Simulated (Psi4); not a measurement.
**C3H9Al: single-point calculation (part 1 of 2)**

The run: single-point calculation of C3H9Al. Method and program: PBE0/def2-TZVP, UKS, dispersion D4 (Psi4 1.11).

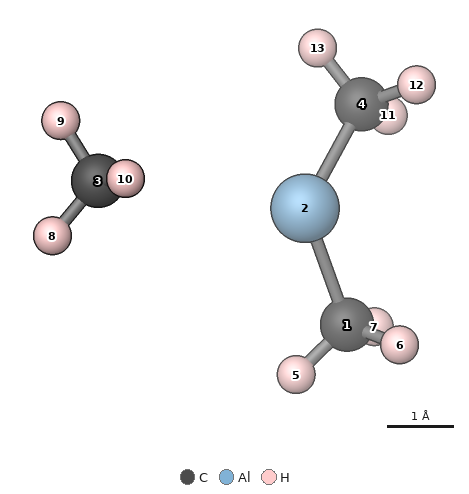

*The input geometry (ball-and-stick view, seen at a tilt; atoms are numbered from 1 in the order of the input). Sticks mark near contacts.*

Bond lengths as drawn: Al–C 1.96 Å and C–H 1.09 to 1.10 Å.

The input (job.in)
```
memory 1600 MB

molecule {
  C     -1.911528     1.732464    -2.702186
  Al    -1.377258     0.024764    -1.905546
  C      1.221370    -0.027200     1.531300
  C     -2.103718    -1.652266    -2.609896
  H     -1.154068     2.511494    -2.577716
  H     -2.822788     2.103164    -2.216176
  H     -2.141338     1.646554    -3.768036
  H      1.916950     0.816720     1.546080
  H      1.802660    -0.950480     1.607140
  H      0.626840     0.043510     2.450840
  H     -2.327268    -1.598436    -3.679166
  H     -3.048618    -1.891456    -2.105926
  H     -1.438078    -2.503736    -2.442426
  symmetry c1
}

set globals {
  basis def2-TZVP
  reference uks
  guess_mix true
}

set reference uhf
set stability_analysis follow
set max_attempts 5
energy('scf')
set reference uks
set stability_analysis none
set guess read
set guess_mix false

energy('pbe0-d4')
print_variables()
```

Run on 1 thread of AMD EPYC (Zen 3), 192 GiB of memory available, shared host.

Launched with:
```bash
psi4 job.in job.out -n 1
```

What the program printed
```
Psi4 1.11 release

   => Loading Basis Set <=

    Name: DEF2-TZVP
    Role: ORBITAL
    Keyword: BASIS

         ---------------------------------------------------------
                                   SCF
                              UHF Reference
                        1 Threads,   1525 MiB Core
         ---------------------------------------------------------

  ==> Geometry <==

    Molecular point group: c1
    Full point group: C1

    Geometry (in Angstrom), charge = 0, multiplicity = 1:

       Center              X                  Y                   Z               Mass
    ------------   -----------------  -----------------  -----------------  -----------------
         C           -0.810379064869     1.711883458044    -1.202478662453    12.000000000000
         AL          -0.276109064869     0.004183458044    -0.405838662453    26.981538530000
         C            2.322518935131    -0.047780541956     3.031007337547    12.000000000000
         C           -1.002569064869    -1.672846541956    -1.110188662453    12.000000000000
         H           -0.052919064869     2.490913458044    -1.078008662453     1.007825032230
         H           -1.721639064869     2.082583458044    -0.716468662453     1.007825032230
         H           -1.040189064869     1.625973458044    -2.268328662453     1.007825032230
         H            3.018098935131     0.796139458044     3.045787337547     1.007825032230
         H            2.903808935131    -0.971060541956     3.106847337547     1.007825032230
         H            1.727988935131     0.022929458044     3.950547337547     1.007825032230
         H           -1.226119064869    -1.619016541956    -2.179458662453     1.007825032230
         H           -1.947469064869    -1.912036541956    -0.606218662453     1.007825032230
         H           -0.336929064869    -2.524316541956    -0.942718662453     1.007825032230

  Running in c1 symmetry.

  Rotational constants: A =      0.16628  B =      0.05417  C =      0.04180 [cm^-1]
  Rotational constants: A =   4985.08546  B =   1623.99030  C =   1253.25257 [MHz]
  Nuclear repulsion =  127.303644971821015

  Charge       = 0
  Multiplicity = 1
  Electrons    = 40
  Nalpha       = 20
  Nbeta        = 20

  ==> Algorithm <==

  SCF Algorithm Type is DF.
  DIIS enabled.
  MOM disabled.
  Fractional occupation disabled.
  Guess Type is SAD.
  Energy threshold   = 1.00e-06
  Density threshold  = 1.00e-06
  Integral threshold = 1.00e-12

  ==> Primary Basis <==

  Basis Set: DEF2-TZVP
    Blend: DEF2-TZVP
    Number of shells: 82
    Number of basis functions: 184
    Number of Cartesian functions: 204
    Spherical Harmonics?: true
    Max angular momentum: 3

   => Loading Basis Set <=

    Name: (DEF2-TZVP AUX)
    Role: JKFIT
    Keyword: DF_BASIS_SCF

  ==> Integral Setup <==

  DFHelper Memory: AOs need 0.118 GiB; user supplied 1.118 GiB.
  SCF_SUBTYPE=INCORE selected. In-core MEM_DF algorithm will be used.
  Using in-core AOs.

  ==> MemDFJK: Density-Fitted J/K Matrices <==

    J tasked:                   Yes
    K tasked:                   Yes
    wK tasked:                   No
    Memory [MiB]:              1144
    Algorithm:                 Core
    Schwarz Cutoff:           1E-12
    Mask sparsity (%):      15.8672
    Fitting Condition:        1E-10

   => Auxiliary Basis Set <=

  Basis Set: (DEF2-TZVP AUX)
    Blend: DEF2-UNIVERSAL-JKFIT
    Number of shells: 167
    Number of basis functions: 515
    Number of Cartesian functions: 602
    Spherical Harmonics?: true
    Max angular momentum: 4

  Minimum eigenvalue in the overlap matrix is 1.5549611679E-03.
  Reciprocal condition number of the overlap matrix is 2.1845088582E-04.
    Using symmetric orthogonalization.

  ==> Pre-Iterations <==

  SCF Guess: Superposition of Atomic Densities via on-the-fly atomic UHF (no occupation information).

   -------------------------
    Irrep   Nso     Nmo
   -------------------------
     A        184     184
   -------------------------
    Total     184     184
   -------------------------

  ==> Iterations <==

                           Total Energy        Delta E     RMS |[F,P]|

   @DF-UHF iter SAD:  -359.08871329425205   -3.59089e+02   0.00000e+00
  Mixing beta HOMO/LUMO orbitals (20,21)
   @DF-UHF iter   1:  -360.25895750131087   -1.17024e+00   4.01243e-03 ADIIS/DIIS
   @DF-UHF iter   2:  -360.16175114707886    9.72064e-02   3.68574e-03 ADIIS/DIIS
   @DF-UHF iter   3:  -360.19432296120112   -3.25718e-02   4.61780e-03 ADIIS/DIIS
   @DF-UHF iter   4:  -360.59097055565553   -3.96648e-01   8.97960e-04 ADIIS/DIIS
   @DF-UHF iter   5:  -360.62161291990975   -3.06424e-02   2.06226e-04 ADIIS/DIIS
   @DF-UHF iter   6:  -360.62935994000304   -7.74702e-03   2.35776e-04 ADIIS/DIIS
   @DF-UHF iter   7:  -360.63359800801823   -4.23807e-03   2.51288e-04 ADIIS/DIIS
   @DF-UHF iter   8:  -360.62728816219334    6.30985e-03   1.59962e-04 ADIIS/DIIS
   @DF-UHF iter   9:  -360.62840162006631   -1.11346e-03   4.72278e-05 DIIS
   @DF-UHF iter  10:  -360.62893152696603   -5.29907e-04   3.12413e-05 DIIS
   @DF-UHF iter  11:  -360.62899450831856   -6.29814e-05   1.10330e-05 DIIS
   @DF-UHF iter  12:  -360.62901682527252   -2.23170e-05   8.25465e-06 DIIS
   @DF-UHF iter  13:  -360.62901966595916   -2.84069e-06   1.23338e-06 DIIS
   @DF-UHF iter  14:  -360.62901990908915   -2.43130e-07   4.47235e-07 DIIS
  Energy and wave function converged.

    Negative totally symmetric eigenvalue detected: -0.197028
    Wavefunction unstable!
    Lowest UHF->UHF stability eigenvalues:
       A -0.197028

    Rotating orbitals by 0.5 * pi / 2 radians along unstable eigenvector.
    Running SCF again with the rotated orbitals.
   @DF-UHF iter  15:  -360.58607346215081   -3.60586e+02   1.21497e-03 ADIIS/DIIS
   @DF-UHF iter  16:  -360.70145370825230   -1.15380e-01   4.50530e-04 ADIIS/DIIS
   @DF-UHF iter  17:  -360.71619237011646   -1.47387e-02   1.54094e-04 ADIIS/DIIS
   @DF-UHF iter  18:  -360.71747695890491   -1.28459e-03   4.11806e-05 DIIS
   @DF-UHF iter  19:  -360.71759752707618   -1.20568e-04   1.57488e-05 DIIS
   @DF-UHF iter  20:  -360.71761268522658   -1.51582e-05   6.65926e-06 DIIS
   @DF-UHF iter  21:  -360.71761533378685   -2.64856e-06   2.63955e-06 DIIS
   @DF-UHF iter  22:  -360.71761585916272   -5.25376e-07   1.15621e-06 DIIS
   @DF-UHF iter  23:  -360.71761598742972   -1.28267e-07   5.11701e-07 DIIS
    Wavefunction stable under totally symmetric rotations.
    Lowest totally symmetric eigenvalue: 0.076462
    Lowest UHF->UHF stability eigenvalues:
       A 0.076462

    Stability analysis over.

  ==> Post-Iterations <==

   @Spin Contamination Metric:   9.847079714E-01
   @S^2 Expected:                0.000000000E+00
   @S^2 Observed:                9.847079714E-01
   @S   Expected:                0.000000000E+00
   @S   Observed:                0.000000000E+00

    Orbital Energies [Eh]
    ---------------------

    Alpha Occupied:

       1A    -58.455802     2A    -11.215136     3A    -11.186694
       4A    -11.186689     5A     -4.873275     6A     -3.189333
       7A     -3.185309     8A     -3.182775     9A     -0.922663
      10A     -0.910611    11A     -0.867087    12A     -0.544069
      13A     -0.536591    14A     -0.536304    15A     -0.531527
      16A     -0.530895    17A     -0.529075    18A     -0.511108
      19A     -0.404368    20A     -0.270906

    Alpha Virtual:

      21A      0.051917    22A      0.095547    23A      0.117826
      24A      0.118709    25A      0.161406    26A      0.197020
      27A      0.206361    28A      0.219054    29A      0.237287
      30A      0.243878    31A      0.247056    32A      0.251343
      33A      0.254884    34A      0.272261    35A      0.285606
      36A      0.308035    37A      0.321585    38A      0.335141
      39A      0.335689    40A      0.347133    41A      0.365137
      42A      0.370229    43A      0.383360    44A      0.395910
      45A      0.399862    46A      0.408598    47A      0.433850
      48A      0.447203    49A      0.457376    50A      0.516259
      51A      0.566848    52A      0.575829    53A      0.597115
      54A      0.653156    55A      0.654068    56A      0.657039
      57A      0.668654    58A      0.675623    59A      0.677045
      60A      0.708805    61A      0.711447    62A      0.812867
      63A      0.823246    64A      0.835425    65A      0.853058
      66A      0.874596    67A      0.886439    68A      0.903950
      69A      0.912304    70A      0.935426    71A      0.962987
      72A      0.974072    73A      0.981544    74A      0.997484
      75A      1.009588    76A      1.077587    77A      1.088787
      78A      1.150897    79A      1.159746    80A      1.160688
      81A      1.179682    82A      1.193787    83A      1.218941
      84A      1.228877    85A      1.307045    86A      1.338046
      87A      1.362302    88A      1.421872    89A      1.439911
      90A      1.468398    91A      1.723866    92A      1.755946
      93A      1.771671    94A      1.773838    95A      1.781419
      96A      1.813053    97A      1.825494    98A      1.827080
      99A      1.841006   100A      1.862325   101A      1.866500
     102A      1.887899   103A      1.903836   104A      2.000885
     105A      2.002639   106A      2.119957   107A      2.130373
     108A      2.193515   109A      2.208800   110A      2.213552
     111A      2.257880   112A      2.275194   113A      2.336875
     114A      2.351621   115A      2.366774   116A      2.370965
     117A      2.371918   118A      2.381755   119A      2.403882
     120A      2.461029   121A      2.520149   122A      2.577402
     123A      2.601894   124A      2.620190   125A      2.636967
     126A      2.642112   127A      2.644577   128A      2.688348
     129A      2.691501   130A      2.712343   131A      2.721841
     132A      2.862503   133A      2.875729   134A      2.890006
     135A      2.899301   136A      2.913755   137A      2.932369
     138A      2.969441   139A      3.053402   140A      3.199386
     141A      3.206254   142A      3.245736   143A      3.346291
     144A      3.347210   145A      3.456341   146A      3.479388
     147A      3.480838   148A      3.490168   149A      3.520104
     150A      3.531363   151A      3.534323   152A      3.547606
     153A      3.602071   154A      3.615011   155A      3.632006
     156A      3.642637   157A      3.650259   158A      3.651200
     159A      3.662268   160A      3.687124   161A      3.851431
     162A      3.857372   163A      3.876216   164A      3.900260
     165A      3.914639   166A      3.923640   167A      3.939352
     168A      3.941652   169A      4.564267   170A      4.578077
     171A      4.623722   172A      4.627646   173A      4.630592
     174A      4.659634   175A      4.671901   176A      4.716426
     177A      4.728305   178A      8.258500   179A      9.944668
     180A     10.091622   181A     10.332740   182A     23.043293
     183A     23.276026   184A     23.305095

    Beta Occupied:

       1A    -58.451513     2A    -11.241492     3A    -11.183591
       4A    -11.183583     5A     -4.866020     6A     -3.182489
       7A     -3.180321     8A     -3.174387     9A     -0.945162
      10A     -0.914254    11A     -0.903522    12A     -0.554954
      13A     -0.549695    14A     -0.539994    15A     -0.534631
      16A     -0.528174    17A     -0.526678    18A     -0.478089
      19A     -0.428582    20A     -0.383166

    Beta Virtual:

      21A      0.061682    22A      0.080989    23A      0.124187
      24A      0.132901    25A      0.164284    26A      0.198970
      27A      0.208168    28A      0.225242    29A      0.233387
      30A      0.234174    31A      0.247569    32A      0.255973
      33A      0.257496    34A      0.283959    35A      0.298576
      36A      0.318379    37A      0.332856    38A      0.342821
      39A      0.345794    40A      0.352484    41A      0.369473
      42A      0.381055    43A      0.384689    44A      0.390449
      45A      0.406157    46A      0.412559    47A      0.424198
      48A      0.447065    49A      0.459736    50A      0.523246
      51A      0.540559    52A      0.578849    53A      0.611919
      54A      0.646779    55A      0.647327    56A      0.656713
      57A      0.657859    58A      0.672432    59A      0.672808
      60A      0.695005    61A      0.713468    62A      0.793622
      63A      0.796899    64A      0.815364    65A      0.842788
      66A      0.878767    67A      0.893942    68A      0.908480
      69A      0.915036    70A      0.935449    71A      0.979122
      72A      0.986436    73A      0.994683    74A      1.006739
      75A      1.027634    76A      1.072166    77A      1.093872
      78A      1.136166    79A      1.142124    80A      1.158731
      81A      1.188486    82A      1.197359    83A      1.225309
      84A      1.237144    85A      1.311842    86A      1.343585
      87A      1.368176    88A      1.433718    89A      1.445246
      90A      1.477617    91A      1.706128    92A      1.737492
      93A      1.757390    94A      1.762283    95A      1.768438
      96A      1.773495    97A      1.815750    98A      1.826516
      99A      1.827275   100A      1.863970   101A      1.868082
     102A      1.888625   103A      1.905376   104A      1.983263
     105A      1.985252   106A      2.123983   107A      2.138508
     108A      2.195971   109A      2.213023   110A      2.215781
     111A      2.260326   112A      2.275198   113A      2.336138
     114A      2.343239   115A      2.354813   116A      2.358974
     117A      2.372989   118A      2.382985   119A      2.419476
     120A      2.463789   121A      2.523753   122A      2.580182
     123A      2.607160   124A      2.618390   125A      2.637430
     126A      2.642025   127A      2.647733   128A      2.688865
     129A      2.692295   130A      2.713320   131A      2.723102
     132A      2.846732   133A      2.859393   134A      2.891564
     135A      2.900782   136A      2.915652   137A      2.933595
     138A      2.974501   139A      3.025927   140A      3.198211
     141A      3.202325   142A      3.209077   143A      3.299689
     144A      3.301991   145A      3.460261   146A      3.483736
     147A      3.484715   148A      3.490375   149A      3.494687
     150A      3.502150   151A      3.538966   152A      3.550674
     153A      3.597192   154A      3.605151   155A      3.617484
     156A      3.638662   157A      3.644539   158A      3.652951
     159A      3.663600   160A      3.690098   161A      3.821832
     162A      3.828102   163A      3.879674   164A      3.903139
     165A      3.917362   166A      3.926441   167A      3.942253
     168A      3.944351   169A      4.550058   170A      4.564101
     171A      4.625303   172A      4.628425   173A      4.631144
     174A      4.658345   175A      4.660708   176A      4.717781
     177A      4.729656   178A      8.264733   179A      9.947137
     180A     10.102591   181A     10.334492   182A     23.022956
     183A     23.278444   184A     23.307508

    Final Occupation by Irrep:
              A
    DOCC [    20 ]
    SOCC [     0 ]
    NA   [    20 ]
    NB   [    20 ]

  @DF-UHF Final Energy:  -360.71761598742972

   => Energetics <=

    Nuclear Repulsion Energy =            127.3036449718210150
    One-Electron Energy =                -748.7218113455253388
    Two-Electron Energy =                 260.7005503862746423
    Total Energy =                       -360.7176159874297241

  UHF NO Occupations:
  HONO-2 :   18  A 1.9987988
  HONO-1 :   19  A 1.9981771
  HONO-0 :   20  A 1.1634344
  LUNO+0 :   21  A 0.8365656
  LUNO+1 :   22  A 0.0018229
  LUNO+2 :   23  A 0.0012012
  LUNO+3 :   24  A 0.0011183

Computation Completed

Properties will be evaluated at   0.000000,   0.000000,   0.000000 [a0]

Properties computed using the SCF density matrix

 Multipole Moments:

 ------------------------------------------------------------------------------------
     Multipole            Electronic (a.u.)      Nuclear  (a.u.)        Total (a.u.)
 ------------------------------------------------------------------------------------

 L = 1.  Multiply by 2.5417464519 to convert [e a0] to [Debye]
 Dipole X            :         -1.4351323            1.4978714            0.0627391
 Dipole Y            :          0.0105414           -0.0112773           -0.0007359
 Dipole Z            :         -2.4537537            2.5437934            0.0900398
 Magnitude           :                                                    0.1097447

 ------------------------------------------------------------------------------------

	total time  =         22 seconds =       0.37 minutes

   => Loading Basis Set <=

    Name: DEF2-TZVP
    Role: ORBITAL
    Keyword: BASIS

   => PBE0-D4(BJ,EEQ)ATM: Empirical Dispersion <=

        a1 =       0.400856
        a2 =       5.029288
       alp =      16.000000
        s6 =       1.000000
        s8 =       1.200655
        s9 =       1.000000
        ga =       3.000000
        gc =       2.000000
        wf =       6.000000

         ---------------------------------------------------------
                                   SCF
                              UKS Reference
                        1 Threads,   1525 MiB Core
         ---------------------------------------------------------

  ==> Geometry <==

    Molecular point group: c1
    Full point group: C1

    Geometry (in Angstrom), charge = 0, multiplicity = 1:
```

The Psi4 run behind this (13 atoms in its input) took 53 s of wall time on one thread of AMD EPYC 7R43 (Zen 3). The machine was shared, so the time is rough.
